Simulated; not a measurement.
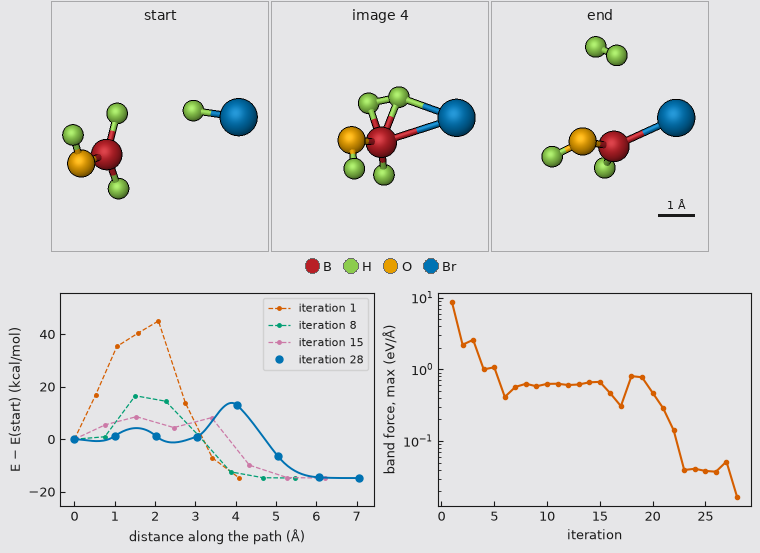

NEB run on BH4OBr. Images are numbered from 0 (start) to 7 (end). The plot follows the band through its iterations. Style: ball-and-stick. Shown from a free direction.

Method: RKS PBE0/def2-SVP. Set-up: 6 movable images; no climbing image; force threshold 0.03 eV/Å; iteration limit 60; starting path through a guess of the saddle point.

> How did the profile develop, and is the result final?

The run is converged, with reservations. The band converged in 28 iterations. The largest component of the band force went from 8.6 to 0.017 eV/Å. No image climbed, so unless symmetry puts the highest image on the saddle point, the true maximum along this path can be higher. The first iteration put the highest image at 45.0 kcal/mol. The energy climbs by 12.9 kcal/mol to image 4 and then falls by 27.7 kcal/mol, so the end point sits at −14.8 kcal/mol.

The run took 4.3 min on 1 thread of Intel(R) Xeon(R) 6975P-C (Granite Rapids) (shared host), peak memory 0.18 GiB.
